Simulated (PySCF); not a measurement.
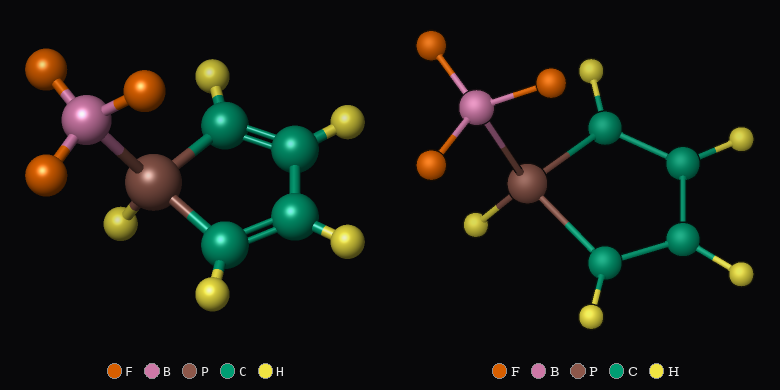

Both panels show the same species.

The geometry was computed by an optimisation with GFN2-xTB. No frequency run is at hand to confirm it as a minimum.

> Give the formula.

C4H5BF3P, 14 atoms: 4 carbon, 5 hydrogen, 1 boron, 3 fluorine and 1 phosphorus.

> Count the bonded pairs by element.

4 C–H, 3 B–F, 3 C–C, 2 C–P, 1 B–P, 1 P–H.

The parts below concern this one geometry. Atoms keep their numbers from picture to picture.

Geometry

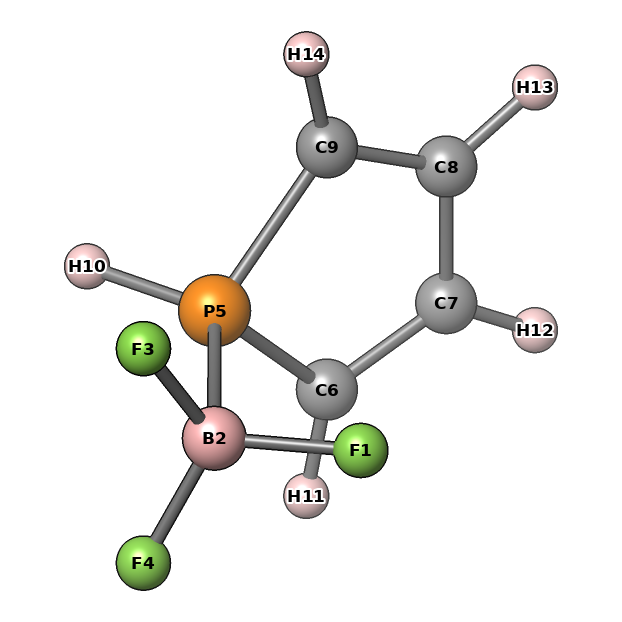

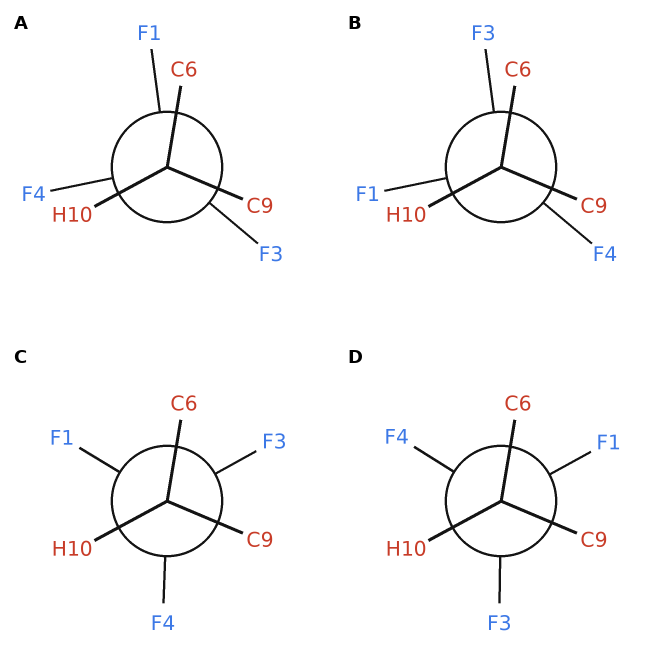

Depth is shown by fading: the farther an atom, the more it takes the colour of the background. Bonds that would overlap in a projection are set slightly apart. No frequency run is at hand to confirm it as a minimum.

> Which Newman projection shows the view along P5–B2, with P5 in front?

D. The torsion angle C6–P5–B2–F1 is 52°, synclinal (gauche).

Dipole moment

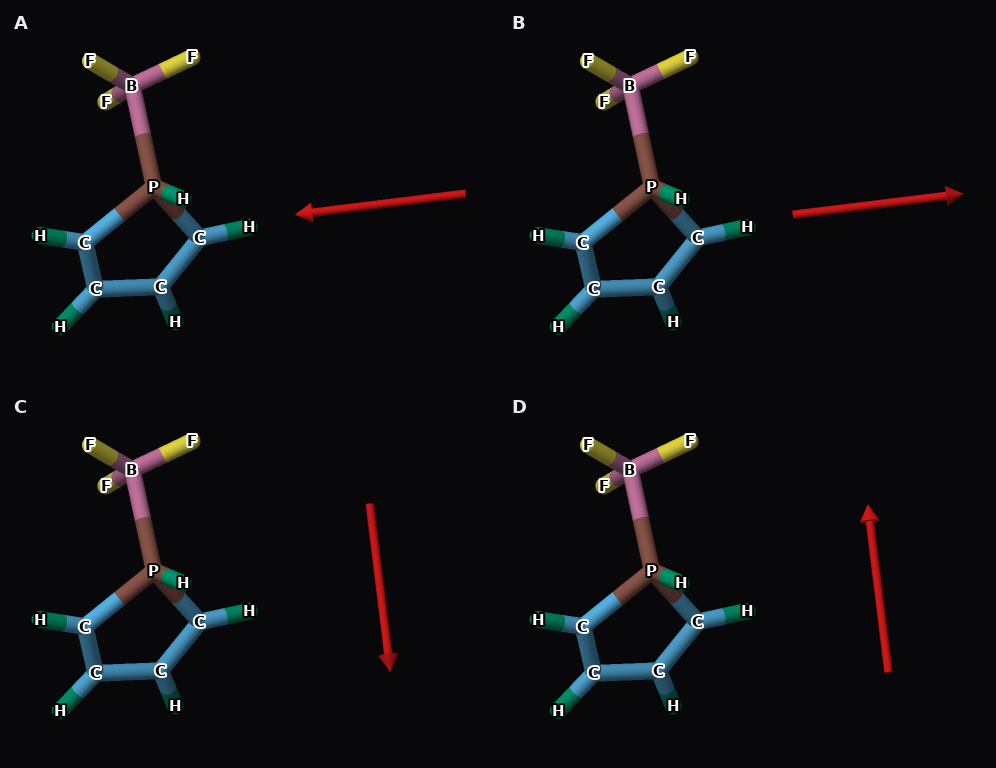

The same molecule four times, each with an arrow. No frequency run is at hand to confirm it as a minimum. Level of theory: PBE0/def2-SVPD, gas phase (PySCF 2.14.0).

> Which arrow points along the dipole moment, from the negative to the positive end?

C. The dipole moment is 5.46 D.

Excitation

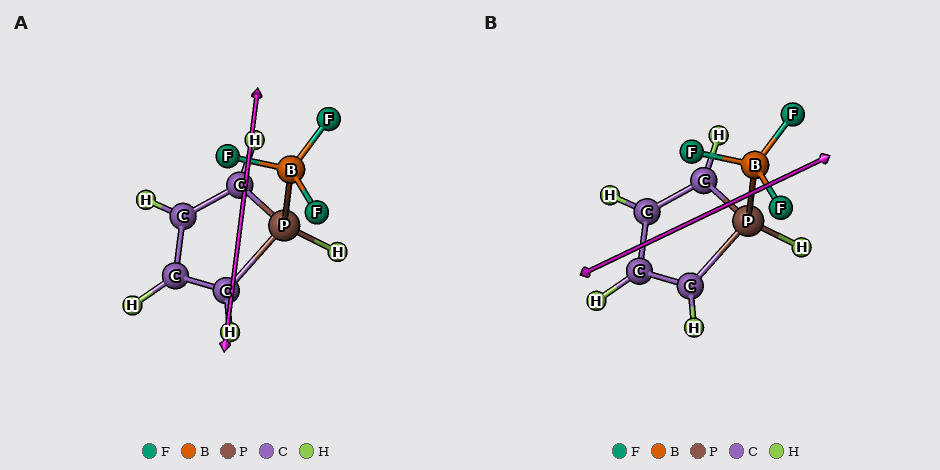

The double arrows show the directions of two transition dipoles from the ground state (lengths mean nothing). No frequency run is at hand to confirm it as a minimum. Properties computed with TDDFT PBE0/def2-SVPD, vertical, gas phase, core orbitals frozen in the response (PySCF 2.14.0).

> One belongs to singlet state 2 and one to singlet state 7. Which is which?

A: state 7, 7.36 eV (168 nm), oscillator strength 0.019, mainly HOMO−1 → LUMO+1 (weight 0.88).
B: state 2, 5.29 eV (234 nm), oscillator strength 0.13, mainly HOMO−1 → LUMO (weight 0.94).

Polarisability

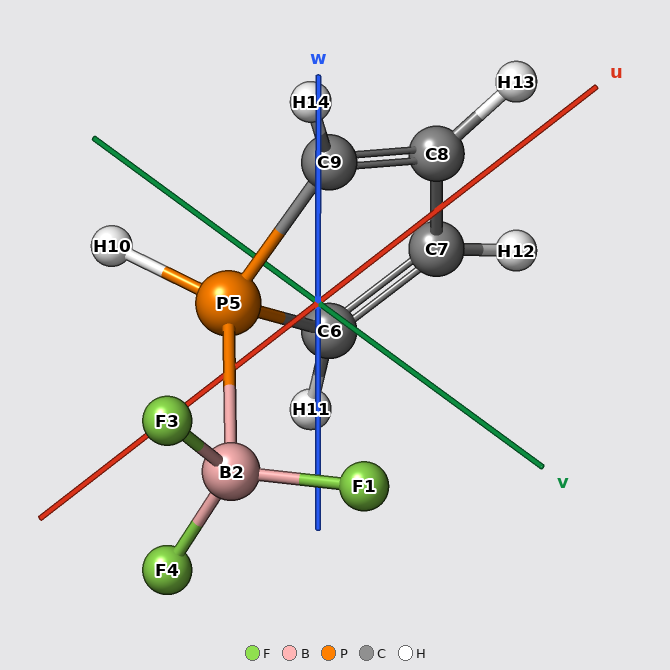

The lines u, v and w are the principal axes of the static dipole polarisability. No frequency run is at hand to confirm it as a minimum. Computed with PBE0/def2-SVPD (PySCF 2.14.0).

> Along which axis is the molecule most polarisable, and along which least?

Most along u, least along v.

> Give the three principal values.

u 102.8, v 66.0, w 79.8 bohr³; mean 82.9, anisotropy 32.2 bohr³.

The geometry is semi-empirical. Around B, P such bond lengths and angles can be off by a tenth of an ångström or more and by several degrees, and values that hang on the shape move with them.

Run time: the TDDFT PBE0/def2-SVPD run behind this (14 atoms in its input) took 1.7 min (wall time) on one thread (processor not recorded).
